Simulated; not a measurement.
**Starting-point dependence of the GW gap of MoS2 (P6_3/mmc)**

Aim: G0W0 for MoS2 (P6_3/mmc) on several starting functionals, at one mesh, band count and screening cutoff.

Method: G0W0 on several functionals, plane waves, PAW.

The database entry behind the starting cell differs from later determinations by our own check (about 0.3 % long), so it need not match the best structure at ambient conditions.

**1. Set-up**

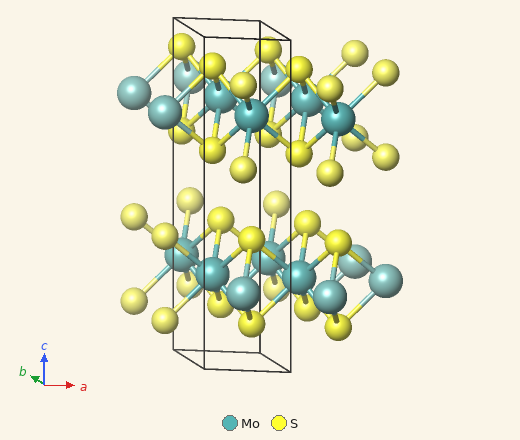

Start, viewed slightly off an axis; molybdenum teal, sulfur yellow. 2×2×1 cells are drawn. Some periodic images of atoms are drawn too.

The cell and positions come from the Crystallography Open Database and are kept as given unless a step says otherwise.

**2. G0W0 on PBE**

G0W0 replaces the xc potential by the self-energy, built once from these orbitals. Only a window of levels is corrected, while the sums run over the empty bands that the input names. This step takes hard PAW files.

This step: G0W0 on PBE, plane waves, PAW.

File input.yaml:

```yaml
crystal:
  lattice:
    - [3.169, 0.0, 0.0]
    - [-1.5845, 2.7444345046, 0.0]
    - [0.0, 0.0, 12.324]
  atoms:
    - { symbol: Mo, position: [0.3333333333, 0.6666666667, 0.25] }
    - { symbol: Mo, position: [0.6666666667, 0.3333333333, 0.75] }
    - { symbol: S, position: [0.3333333333, 0.6666666667, 0.623] }
    - { symbol: S, position: [0.6666666667, 0.3333333333, 0.123] }
    - { symbol: S, position: [0.3333333333, 0.6666666667, 0.877] }
    - { symbol: S, position: [0.6666666667, 0.3333333333, 0.377] }
kpoints:
  mp_grid: { grid: [9, 9, 2] }
hamiltonian:
  xc: pbe
  pseudopotentials: { kind: paw, source: dft }
scf:
  occupations: { method: fixed }
gw:
  n_empty_bands: 637
  ecut_chi: 190.0
  qp_bands: [v2, c2]
  qp_kpoints: band_edges
  screening: { model: contour_deformation }
```

Command:

```
$ dft run input.yaml --threads 4 --pin off --max-ram 138240MiB --backend cuda --events-out ev --progress --plain --runs-dir out --devices 1 --max-vram 26GiB
```

Numbers of over 12 decimals in the logs are rounded to 6 here.

Log:

```text
GPUs: using 1 of 1 available (devices: 1).
Engine: dft, x86_64-unknown-linux-gnu
Pseudopotentials: kind: paw
Pseudopotential: Mo, paw, valence charge 14, recommended cutoff 500 eV (normal), Mo.paw
Pseudopotential: S, paw, valence charge 6, recommended cutoff 510 eV (normal), S.paw
Functional definition: PBE
  parameter kappa = 0.804
  parameter beta = 0.066725
  exchange = pbe_x(kappa = kappa, mu = beta*pi^2/3)
  correlation = pbe_c(beta = beta)
device memory: the entry about to start is reckoned to put 1.5 GiB on a device that reports 51.4 GiB free (of which the cap on the GPU budget leaves the run 26.0 GiB)
GPU FFT provider: cuFFT
GPU libraries: cuBLAS 13.8.2, cuFFT 12.4.0, cuSOLVER 12.3.4
Crystal: 6 atoms, lattice volume = 107.183 Å³
Basis set: ecut = 510 eV, 2787 PW (Γ)
Bands: 32, of which v1, the nominal top of the filled ones, is band 26 counted from 1 (25 counted from 0)
Symmetry: 24 space group operations
Space group: P63/mmc (ITA 194), of the structure as read, at distance tolerance 4.8e-5 Å
k-points: 24 of 162
Non-local potential: Mo, projectors of the file, l = 0: 3, l = 1: 3, l = 2: 2, l = 3: 2
Non-local potential: S, projectors of the file, l = 0: 2, l = 1: 2, l = 2: 2
PAW form: soft (Blöchl's): semilocal exchange-correlation on the pseudo side does not see the compensation charge
PAW one-centre angular grid: Mo, 590 points (default); XC on 64 Gauss nodes
PAW one-centre angular grid: S, 110 points (default); XC on 64 Gauss nodes
Initial density: superposition of atomic densities (chi_scale 0.1, normalization cell, long waves kept (reshape's long-wave potential 0.07 eV rms))
Initial wavefunctions: pseudopotential atomic-orbital guess
GPU buffer pool allocated for 78732 grid points (all kernels)
GPU transforms: local potential and band sums: pruned to the plane-wave sphere, on 25×25×96
Functional: x = pbe(κ = 0.804, μ = 0.219515), c = pbe(β = 0.066725)
SCF iter   1: F=—  HF=-13528.514632 eV  |F-HF|=—  |Δ(HF+E_count)|=         —  Δρ=6.04e-2  dr2=4.65e0  ethr=3.10e-3  ⟨swp⟩=4.7  Hψ=3125  notcnv=0  defer=60
preconditioner: auto → Resta (q_TF=auto, 2.418 Å⁻¹)  ε∞=8.0  [insulator: Δε(μ)=0.841 eV  Ē_g=8.135 eV  n_scr=26 (ndim 8)  ℏωp=21.5 eV  f_vac=0.002  ε∞_Penn≈8.0]
SCF iter   2: F=—  HF=-13527.425368 eV  |F-HF|=—  |Δ(HF+E_count)|=    1.09e0  Δρ=2.69e-2  dr2=1.85e0  ethr=3.10e-3  ⟨swp⟩=3.4  Hψ=1690  notcnv=0  defer=71
SCF iter   3: F=—  HF=-13527.132223 eV  |F-HF|=—  |Δ(HF+E_count)|=   2.93e-1  Δρ=1.55e-2  dr2=3.48e-1  ethr=3.10e-3  ⟨swp⟩=2.2  Hψ=1042  notcnv=0  defer=70
SCF iter   4: F=—  HF=-13527.054424 eV  |F-HF|=—  |Δ(HF+E_count)|=   7.78e-2  Δρ=2.94e-3  dr2=1.41e-2  ethr=6.70e-4  ⟨swp⟩=2.4  Hψ=1356  notcnv=0  defer=88
SCF iter   5: F=—  HF=-13527.057046 eV  |F-HF|=—  |Δ(HF+E_count)|=   2.62e-3  Δρ=6.52e-4  dr2=6.58e-4  ethr=2.72e-5  ⟨swp⟩=2.0  Hψ=1168  notcnv=0  defer=94
SCF iter   6: F=—  HF=-13527.057867 eV  |F-HF|=—  |Δ(HF+E_count)|=   8.20e-4  Δρ=1.67e-4  dr2=3.02e-5  ethr=1.27e-6  ⟨swp⟩=2.0  Hψ=1212  notcnv=0  defer=94
SCF iter   7: F=—  HF=-13527.057937 eV  |F-HF|=—  |Δ(HF+E_count)|=   7.02e-5  Δρ=3.81e-5  dr2=1.42e-6  ethr=5.81e-8  ⟨swp⟩=2.0  Hψ=1193  notcnv=0  defer=78
SCF iter   8: F=—  HF=-13527.057943 eV  |F-HF|=—  |Δ(HF+E_count)|=   5.69e-6  Δρ=1.03e-5  dr2=1.07e-7  ethr=2.73e-9  ⟨swp⟩=2.2  Hψ=1206  notcnv=0  defer=78
SCF iter   9: F=-13527.057943 eV  HF=-13527.057943 eV  |F-HF|=2.33e-9  |Δ(HF+E_count)|=   2.15e-7  Δρ=1.57e-6  dr2=3.19e-9  ethr=1.92e-10  ⟨swp⟩=7.0  Hψ=3138  notcnv=0
SCF 1 converged in 9 iterations: F = -13527.057943 eV  dr2 = 3.19e-9
  greatest PAW one-centre occupation: 0.984 electrons in one spin orbital (limit 2), on the Mo atom at site 1 (counted from 0), in its partial waves of l = 0
device memory: the entry about to start is reckoned to put 1.5 GiB (of the 1.7 GiB reckoned in all, the device holds 0.2 GiB already) on a device that reports 51.2 GiB free (of which the cap on the GPU budget leaves the run 25.8 GiB)
NSCF: frozen V_eff on 24 k-points, pencils in batches of 32, up to order 128
the band table was solved once the SCF had ended and its energy, with any forces and stress, was formed, with the checks that follow a solve (3164 applications of the Hamiltonian). They found nothing against the state; the energy, forces and stress were not computed again (output.eigenvalues in the input reference)
device memory: the entry about to start is reckoned to put 8.0 GiB on a device that reports 51.2 GiB free (of which the cap on the GPU budget leaves the run 26.0 GiB)
NSCF: frozen V_eff on 24 k-points
G₀W₀ screening: q 1/24
[... further progress lines ...]
device memory: the entry about to start is reckoned to put 0.6 GiB on a device that reports 29.0 GiB free (of which the cap on the GPU budget leaves the run 26.0 GiB)
NSCF: frozen V_eff on 1 k-points
device memory: the entry about to start is reckoned to put 0.6 GiB on a device that reports 29.0 GiB free (of which the cap on the GPU budget leaves the run 26.0 GiB)
NSCF: frozen V_eff on 1 k-points
SCF converged after 9 iterations
Free energy (F): -13527.057943 eV
Harris-Foulkes:  -13527.057943 eV  (|F-HF|=2.33e-9)
Internal energy: -13527.057943 eV  (E = F + TS)
E sigma→0 (E₀):  -13527.057943 eV
Fermi energy:    10.932668 eV
--- Per-component energies (eV) ---
  E_band       = -310.599392
  E_kinetic    = 1533.151802
  E_local      = -4421.737376  (includes V_loc(G=0)·N_el)
  E_nonlocal   = 674.481900
  E_hartree    = 1502.603012
  E_xc         = -1014.498378
  E_vxc        = -927.573202  (∫ρ·V_xc dr)
  E_paw        = -8539.843040  (= ΣΔE_a)
  E_vpaw       = -174.130161  (= ΣTr[D̂ρ^β])
  E_aug_tail   = 0.000583  (compensation charges beyond the density's cutoff)
  E_ewald      = -3261.216446
  E_smearing   = -0.000000  (= −TS)
  E_closure    = 0.000000  (closes the sum)
  Σ components = -13527.057943   (vs F -13527.057943, Δ=0.00e0)
--- Band table (eV; the first three rows and the last of 24) ---
  k-point 0: bands = [... 22 lower, 8.8019, 9.7471, 9.7860, 10.9327, 13.0293, 13.0293, 13.0573, 13.0573, ... 2 higher]
  k-point 1: bands = [... 22 lower, 8.7785, 8.7785, 10.6662, 10.6662, 13.0347, 13.0347, 13.0347, 13.0347, ... 2 higher]
  k-point 2: bands = [... 22 lower, 8.9076, 9.7937, 9.9008, 10.5720, 12.8185, 12.8468, 12.9513, 12.9816, ... 2 higher]
  k-point 23: bands = [... 22 lower, 8.0607, 8.0607, 10.2355, 10.2355, 11.9816, 11.9816, 13.2347, 13.2347, ... 2 higher]
--- G₀W₀: contour deformation, 7 samples at zero and on the imaginary axis and 1 off it, 162 q-points, 637 empty bands' worth ---
  eigenvalues of the whole cell's RPA ε∞ on this k-mesh (on a slab, of 1 + 4πα/V) = 6.2015, 14.6362, 14.6362; static W/v taken at q = 0 is 0.087002
  bands read: the sum over 663 bands ends inside a degenerate multiplet in 14 slots, whose members it reads at an even weight; the widest, k=1: bands 661 to 664 (counted from 1) at 3/4 each
  gw.qp_kpoints: band_edges: 17 of 24 stored k-points solved, in 1 pass; an edge of the gap read off the rows below is read off those points alone
    valence top: of the k-points left out ik 11 came nearest to being solved in a further pass, in band 25 (counted from 1, as in the quasiparticle table): it holds the edge there only if its correction is more favourable than any solved in that band by at least 0.917 eV; those differ by 0.396 eV
    conduction bottom: of the k-points left out ik 11 came nearest to being solved in a further pass, in band 27 (counted from 1, as in the quasiparticle table): it holds the edge there only if its correction is more favourable than any solved in that band by at least 0.518 eV; those differ by 0.206 eV
    ik  band        ε_KS         Σx   Σc(E_QP)       V_xc       Z   E_QP_lin       E_QP  E_QP is
     0    25      9.7860   -18.6955     0.8902   -17.5922  0.7286     9.5720     9.5729  root
     0    26     10.9327   -19.7100     0.3187   -19.1875  0.7358    10.7285    10.7289  root
     0    27     13.0293   -13.8096    -4.4773   -18.5214  0.7391    13.2648    13.2638  root
     0    28     13.0293   -13.8096    -4.4773   -18.5214  0.7391    13.2648    13.2638  root
     1    25     10.6662   -19.4107     0.6021   -18.5582  0.7375    10.4151    10.4158  root
     1    26     10.6662   -19.4107     0.6021   -18.5582  0.7375    10.4151    10.4158  root
     1    27     13.0347   -13.7555    -4.4729   -18.4565  0.7388    13.2637    13.2628  root
     1    28     13.0347   -13.7555    -4.4729   -18.4565  0.7388    13.2637    13.2628  root
     2    25      9.9008   -18.6204     1.7580   -16.3254  0.7474     9.3590     9.3638  root
     2    26     10.5720   -19.5406     0.5203   -18.8066  0.7359    10.3577    10.3582  root
     2    27     12.8185   -13.7693    -4.3622   -18.2824  0.7304    12.9698    12.9693  root
     2    28     12.8468   -13.8292    -4.5460   -18.6261  0.7439    13.0988    13.0978  root
     3    25     10.4330   -19.4032     0.7405   -18.4067  0.7369    10.1762    10.1770  root
     3    26     10.4330   -19.4032     0.7405   -18.4067  0.7369    10.1762    10.1770  root
     3    27     12.8475   -13.8422    -4.4961   -18.5592  0.7394    13.0693    13.0683  root
     3    28     12.8475   -13.8422    -4.4961   -18.5592  0.7394    13.0693    13.0683  root
     4    25      9.5878   -19.2716     1.0199   -18.0526  0.7269     9.3880     9.3887  root
     4    26      9.7232   -19.2816     0.9384   -18.1291  0.7302     9.5084     9.5092  root
     4    27     12.1769   -13.5726    -4.2188   -17.9596  0.7409    12.3455    12.3450  root
     4    28     12.5989   -14.3809    -4.2832   -18.8614  0.7308    12.7969    12.7962  root
     6    25      9.1347   -18.5400     1.2113   -17.0889  0.7261     8.8937     8.8950  root
     6    26      9.3910   -19.0234     1.1268   -17.6711  0.7290     9.1645     9.1655  root
     6    27     12.3226   -14.2537    -4.4781   -18.9593  0.7328    12.5510    12.5501  root
     6    28     12.4204   -15.3547    -4.5032   -20.1368  0.7277    12.7007    12.6993  root
[...]
22    25     10.1638   -19.0261     0.2649   -18.6138  0.7376    10.0161    10.0164  root
    22    26     10.3256   -19.4263     0.1876   -19.1057  0.7373    10.1924    10.1926  root
    22    27     11.9803   -16.2204    -4.0593   -20.5517  0.7308    12.2533    12.2523  root
    22    28     11.9803   -16.2204    -4.0593   -20.5517  0.7308    12.2533    12.2523  root
    23    25     10.2355   -19.1782     0.2238   -18.8138  0.7376    10.0946    10.0948  root
    23    26     10.2355   -19.1782     0.2238   -18.8138  0.7376    10.0946    10.0948  root
    23    27     11.9816   -16.2156    -4.0587   -20.5456  0.7309    12.2541    12.2530  root
    23    28     11.9816   -16.2156    -4.0587   -20.5456  0.7309    12.2541    12.2530  root
```

Run time: 1.8 min. Hardware: 1 × NVIDIA H100 80GB HBM3 (shared by 3 runs) with 4 threads of AMD EPYC 7R13 (Zen 3), shared host; peak memory 3.5 GiB.

Reading the cycles: dr2 is the Hartree energy of the density residual (eV), the measure of convergence; HF is the Harris–Foulkes estimate of the energy, which meets the free energy F at convergence.

This step gave:

| Quantity | Value |
| --- | --- |
| bands summed | 663 |
| RPA ε∞ on this mesh (eigenvalues) | 6.202, 14.64, 14.64 |
| plane waves in the screening matrix | 675 |
| q-points in the mesh | 162 |
| G0W0 gap on the mesh | 1.339 eV |
| k of the valence top | 0, 0, 0 |
| k of the conduction bottom | 0.1111, 0.2222, 0 |
| starting gap on the mesh | 0.9599 eV |
| Z at the valence top | 0.7358 |
| Z at the conduction bottom | 0.7448 |
| least direct G0W0 gap on the computed points | 2.060 eV |

The gap on the mesh goes from 0.96 eV to 1.34 eV, a correction of +0.38 eV. Between the two edge states, bare exchange in place of the xc potential would open the gap by 4.76 eV, and correlation takes back 4.38 eV.

[end of part 1 of 2]

[Paths, hosts, dates, memory and timing lines, banners, echoed tables and standing remarks are left out of the program output.]

[Logs are printed without paths, hosts, clocks, repeated set-up lines and the standing remarks that a program may print on its own settings, such as how far it seeks lower states.]

[Runs of the session that timed out or met a known fault of the program may be left out.]

[Cells called generated may have been cut or substituted from an entry of the Crystallography Open Database or the Materials Project.]

[Hosts, paths, dates, database ids (printed as entryN), source tags and the programs' standing remarks are cut or masked in the printed files.]
